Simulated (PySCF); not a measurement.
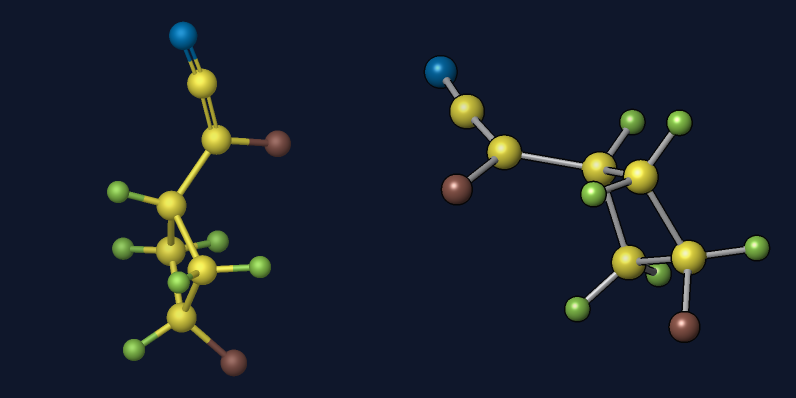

The same structure drawn twice, from different directions. Colours: oxygen blue, carbon yellow, fluorine brown, hydrogen green.

Geometry: an image of a reaction path computed with GFN2-xTB, not a minimum.

Which formula does it have?

C₆H₆F₂O, 15 atoms: 6 carbon, 6 hydrogen, 2 fluorine and 1 oxygen.

Give a SMILES string for it.

O=C=C(F)[C@H]1C[C@@H](F)C1

Count the bonded pairs by element.

6 C–C, 6 C–H, 2 C–F, 1 C–O.

Does it have rings?

Independent rings (smallest set): 1 of 4 members.

Timing: the PBE0/pcSseg-1 NMR shielding run behind this (15 atoms in its input) took 25 s of wall time on one thread of Intel Xeon Platinum 8488C, with a peak memory of 0.88 GiB. The host was shared with other jobs.
